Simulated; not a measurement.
**Run report: CH$_{5}$AlCl$_{2}$S (charge −1), single-point calculation**

CH$_{5}$AlCl$_{2}$S, charge −1, multiplicity 2, set up with UKS LC-wPBE/def2-mTZVPP.

The geometry comes from this level: PBE0-D4/def2-TZVP.

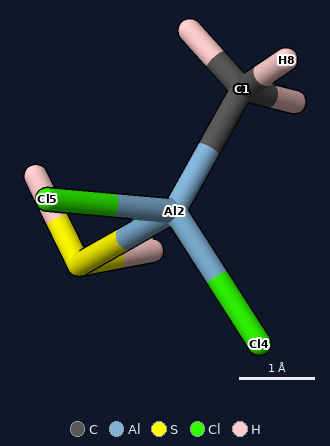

**Figure 1.** The input geometry (stick view, seen at a tilt; atoms are numbered from 1 in the order of the input). Sticks mark near contacts. Bond lengths as drawn: Al–C 1.94 Å, Al–Cl 2.12 Å, Al–S 2.51 Å, C–H 1.09 Å and H–S 1.35 Å.

## Input file
```yaml
crystal:
  periodic: [false, false, false]
  atoms:
    - {symbol: C, position_ang: [-1.271563, 0.168987, 0.679157]}
    - {symbol: Al, position_ang: [-0.154446, 0.323167, -0.901000]}
    - {symbol: S, position_ang: [2.080026, -0.591361, -0.200029]}
    - {symbol: Cl, position_ang: [-0.458908, -1.043470, -2.494801]}
    - {symbol: Cl, position_ang: [0.576012, 2.239216, -1.447437]}
    - {symbol: H, position_ang: [-1.384839, -0.870715, 0.999059]}
    - {symbol: H, position_ang: [-0.876892, 0.748335, 1.518582]}
    - {symbol: H, position_ang: [-2.274952, 0.551403, 0.467883]}
    - {symbol: H, position_ang: [1.639075, -1.688206, 0.441888]}
    - {symbol: H, position_ang: [2.209587, 0.111444, 0.939599]}
basis:
  gaussian: {orbitals: def2-mTZVPP}
total_charge: -1
magnetization: {spin_polarized: true, initial_magnetization: 1}
hamiltonian: {xc: {name: LC-wPBE}}
scf: {max_iter: 3}
```

Run as:
```bash
dft run in.yaml --threads 4 --pin off --events-out ev --progress --plain --max-ram 10444MiB
```

## What the program printed
```
Error: invalid value for `basis.gaussian`: such a run doesn't read scf.max_iter; remove what it names
```

## What the run reported

```tsv
quantity	value
outcome	refused by the program
hardware	4 threads of Arm Neoverse V2, 23 GiB of memory available, shared host
```

The input was spoiled on purpose: key. The program refused the input: “invalid value for `basis.gaussian`: such a run doesn't read scf.max_iter; remove what it names”

Cost: the run behind this (10 atoms in its input) lasted 0.05 s of wall time on 4 threads of Intel Xeon 6975P-C. The machine was shared, so the time is rough. The program was a development build.
